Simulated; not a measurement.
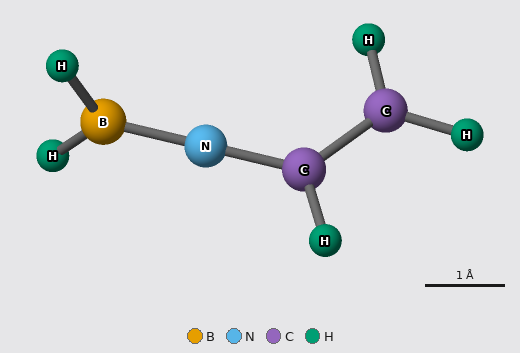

Figure 1. The input geometry (ball-and-stick view, seen at a tilt). Bond lengths as drawn: B–H 1.21 Å, B–N 1.35 Å, C–C 1.40 Å, C–H 1.09 to 1.10 Å and C–N 1.29 Å.

**Single-point calculation, with input and output: C$_{2}$H$_{5}$BN**

C$_{2}$H$_{5}$BN, multiplicity 2, computed with wB97M-V/def2-SVP, UKS.

The geometry was optimised with B3LYP/def2-SVP.

## Log
```
Functional definition: wB97M-V
  name "wB97M-V"
  parameter omega = 0.3/bohr
  parameter cx = 0.15
  parameter cx01 = 1.007
  parameter cx10 = 0.259
  parameter css00 = 0.443
  parameter css04 = -1.437
  parameter css10 = -4.535
  parameter css20 = -3.390
  parameter css43 = 4.278
  parameter cos00 = 1.000
  parameter cos10 = 1.358
  parameter cos20 = 2.924
  parameter cos21 = -8.812
  parameter cos60 = -1.390
  parameter cos61 = 9.142
  parameter b = 6.0
  parameter c = 0.01
  gx(w, u) = 1 - cx + cx01*u + cx10*w
  gss(w, u) = css00 + css04*u^4 + css10*w + css20*w^2 + css43*w^4*u^3
  gos(w, u) = cos00 + cos10*w + (cos20 + cos21*u)*w^2 + (cos60 + cos61*u)*w^6
  exchange = spin_sum(e_x_unif_sr(omega)*gx(b97_w, b97_u_x)) + cx*exact_x_sr(omega) + exact_x_lr(omega)
  correlation = spin_sum(e_c_pw_mod_same_spin*gss(b97_w, b97_u_same))
      + integral(e_c_pw_mod_opposite_spin*gos(b97_w_opposite, b97_u_opposite)) + vv10(b, c)
932 factors; their error is unknown
235 factors; integrals over basis functions are off by at most 1.5e-5 eV
mean field evaluation 1: about -4312.1707 eV, gradient 2.3e1 eV
mean field evaluation 2: about -4312.5479 eV, gradient 2.4e1 eV
mean field evaluation 4: about -4314.9195 eV, gradient 1.4e0 eV
mean field evaluation 8: about -4314.9514 eV, gradient 5.5e-2 eV
mean field evaluation 16: about -4314.9310 eV, gradient 1.5e-3 eV
mean field -4314.93096207 eV, -158.5707880909 hartree, gradient 3.4e-5 eV, S^2 0.784618; 0 other end points of the search recorded, 0 dependent functions left out
reference -4314.93100283 eV, -158.5707895888 hartree; 15, 14 occupied and 66, 67 virtual orbitals, 932 factors
Total energy: -4314.93100283 eV, -158.5707895888 hartree
```

This output came from the following input.

## Input file
```yaml
crystal:
  periodic: [false, false, false]
  atoms:
    - symbol: B
      position_ang: [-0.874183, 1.685939, -0.112120]
    - symbol: "N"
      position_ang: [-0.488653, 0.393771, -0.106170]
    - symbol: C
      position_ang: [-0.122067, -0.845667, -0.100965]
    - symbol: C
      position_ang: [1.171392, -1.283474, 0.214099]
    - symbol: H
      position_ang: [-1.318187, 2.186677, 0.900227]
    - symbol: H
      position_ang: [-0.772494, 2.340257, -1.129097]
    - symbol: H
      position_ang: [-0.872533, -1.612814, -0.360590]
    - symbol: H
      position_ang: [1.415691, -2.347712, 0.199595]
    - symbol: H
      position_ang: [1.949635, -0.563179, 0.477821]
basis:
  gaussian: {orbitals: def2-SVP}
magnetization: {spin_polarized: true, initial_magnetization: 1}
hamiltonian: {xc: {name: wB97M-V}}
```

Command:
```bash
dft run input.yaml --threads 1 --pin off --max-ram 3480MiB --events-out events.jsonl --progress --plain --runs-dir runs
```

## Results in brief

- outcome: converged
- total energy: −158.570790 hartree
- basis functions: 81
- ⟨S²⟩: 0.785
- SCF solution under orbital rotations: stable
- hardware: 1 thread of Arm Neoverse V2, 24 GiB of memory available, shared host
- wall time: 11 s
- peak memory: 0.3 GiB
